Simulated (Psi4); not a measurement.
**B2PLYP/cc-pVTZ (density fitting for correlation) run of ClF (chlorine monofluoride)**

Aim: the energy change on altering one bond length of ClF (chlorine monofluoride) at B2PLYP/cc-pVTZ (density fitting for correlation), from 2 runs. 

The results are computed with Psi4 1.11.

2 further runs of the same task are left out: 1 that didn't finish, 1 set aside as unsound or not needed.

## Step 1: Starting point

ClF: 2 atoms, total charge 0, spin state singlet. SMILES: `FCl`. The coordinates come from a PBE0-D4/def2-TZVP relaxation.

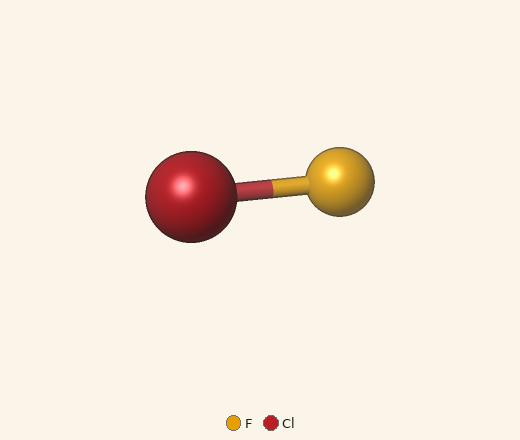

The structure, seen from a chosen angle (fluorine amber, chlorine red).

## Step 2: The energy at B2PLYP/cc-pVTZ (density fitting for correlation)

Input file job.in:

```
memory 1600 mb

molecule mol {
  0 1
  F
  Cl 1 1.61967
  units angstrom
  symmetry c1
  no_reorient
  no_com
}

set basis cc-pVTZ
set reference rks
set puream true
set e_convergence 1e-09
set d_convergence 1e-08
set scf_type pk
set dft_radial_points 99
set dft_spherical_points 590
set num_frozen_docc 6

energy("b2plyp")
print_variables()
```

Run with:

```bash
psi4 -n 1 job.in job.out
```

job.out:

```text
[...]
  Running in c1 symmetry.
[...]
  Nuclear repulsion =   49.988030421326577
[...]
  Multiplicity = 1
[...]
  Nalpha       = 13
  Nbeta        = 13
[...]
    Number of basis functions: 64
[...]
   @RKS iter   1:  -559.67178863999629   -2.00726e-01   3.89426e-03 DIIS/ADIIS
[...]
   @RKS iter   9:  -559.68974942639454   -1.75078e-11   4.94239e-09 DIIS
[...]
    Orbital Energies [Eh]
    ---------------------
    Doubly Occupied:
       1A   -103.020941     2A    -25.413030     3A    -10.003267
       4A     -7.647540     5A     -7.635090     6A     -7.635090
       7A     -1.411423     8A     -0.949044     9A     -0.607186
      10A     -0.589192    11A     -0.589192    12A     -0.399284
      13A     -0.399284
[...]
  @RKS Final Energy:  -559.68974942639454
   => Energetics <=
    Nuclear Repulsion Energy =             49.9880304213265774
    One-Electron Energy =                -873.5781791136516858
    Two-Electron Energy =                 282.3441330718815152
    DFT Exchange-Correlation Energy =     -18.4437338059509734
    Empirical Dispersion Energy =           0.0000000000000000
    VV10 Nonlocal Energy =                  0.0000000000000000
    Total Energy =                       -559.6897494263945418
[...]
 Multipole Moments:
 ------------------------------------------------------------------------------------
     Multipole            Electronic (a.u.)      Nuclear  (a.u.)        Total (a.u.)
 ------------------------------------------------------------------------------------
 L = 1.  Multiply by 2.5417464519 to convert [e a0] to [Debye]
 Dipole X            :         -0.0000000            0.0000000           -0.0000000
 Dipole Y            :         -0.0000000            0.0000000           -0.0000000
 Dipole Z            :         -0.0633154            0.4680760            0.4047606
 Magnitude           :                                                    0.4047606
[...]
```

Wall time 6.6 s (1 thread of AMD EPYC 7R43 (Zen 3), shared host); peak memory 0.62 GiB.

## Step 3: The distorted shape at the same level

Input file input.inp:

```
memory 1600 MB

molecule molecule1 {
  F      0.000000     0.000000    -0.454640
  Cl     0.000000     0.000000     1.650960
  symmetry c1
  no_reorient
  no_com
}

set reference rks
set puream true
set e_convergence 1e-09
set d_convergence 1e-08
set scf_type pk
set dft_radial_points 99
set dft_spherical_points 590
set num_frozen_docc 6

result, w = energy("b2plyp/cc-pVTZ", return_wfn=True)
```

Run with:

```bash
psi4 input.inp input.out -n 1
```

input.out:

```text
[...]
  Running in c1 symmetry.
[...]
  Nuclear repulsion =   38.451801497202702
[...]
  Multiplicity = 1
[...]
  Nalpha       = 13
  Nbeta        = 13
[...]
    Number of basis functions: 64
[...]
   @RKS iter   1:  -559.56668491781716   -4.88369e-01   5.67358e-03 DIIS/ADIIS
[...]
   @RKS iter  10:  -559.62368249445103   -2.41016e-11   6.30410e-09 DIIS
[...]
    Orbital Energies [Eh]
    ---------------------
    Doubly Occupied:
       1A   -103.049999     2A    -25.404713     3A    -10.029326
       4A     -7.673720     5A     -7.661117     6A     -7.661117
       7A     -1.318924     8A     -0.970270     9A     -0.528488
      10A     -0.528488    11A     -0.515005    12A     -0.440389
      13A     -0.440389
[...]
  @RKS Final Energy:  -559.62368249445103
   => Energetics <=
    Nuclear Repulsion Energy =             38.4518014972027018
    One-Electron Energy =                -850.5738288277257197
    Two-Electron Energy =                 270.8741790813646730
    DFT Exchange-Correlation Energy =     -18.3758342452926726
    Empirical Dispersion Energy =           0.0000000000000000
    VV10 Nonlocal Energy =                  0.0000000000000000
    Total Energy =                       -559.6236824944510317
[...]
 Multipole Moments:
 ------------------------------------------------------------------------------------
     Multipole            Electronic (a.u.)      Nuclear  (a.u.)        Total (a.u.)
 ------------------------------------------------------------------------------------
 L = 1.  Multiply by 2.5417464519 to convert [e a0] to [Debye]
 Dipole X            :          0.0000000            0.0000000            0.0000000
 Dipole Y            :          0.0000000            0.0000000            0.0000000
 Dipole Z            :        -44.5195846           45.3053524            0.7857677
 Magnitude           :                                                    0.7857677
[...]
```

Wall time 7.2 s (1 thread of AMD EPYC 7R43 (Zen 3), shared host); peak memory 0.62 GiB.

## Step 4: Outcome

Level: B2PLYP/cc-pVTZ (density fitting for correlation), 6 core orbitals frozen.

| quantity | value |
| --- | --- |
| first shape: total energy | -559.83385 Eh |
| first shape: HOMO energy (SCF part's orbitals) | -10.87 eV |
| first shape: LUMO energy (SCF part's orbitals) | -1.08 eV |
| first shape: HOMO–LUMO gap (SCF part's orbitals) | 9.79 eV |
| distorted shape: total energy | -559.78265 Eh |
| distorted shape: HOMO energy (SCF part's orbitals) | -11.98 eV |
| distorted shape: LUMO energy (SCF part's orbitals) | -5.16 eV |
| distorted shape: HOMO–LUMO gap (SCF part's orbitals) | 6.83 eV |
| energy change with the F1–Cl2 bond stretched from 1.620 to 2.106 Å | 1.393 eV |

With the F1–Cl2 bond stretched from 1.620 to 2.106 Å the energy rises by 1.39 eV (32 kcal/mol). The first shape isn't relaxed at this level, so the change isn't measured from a minimum.
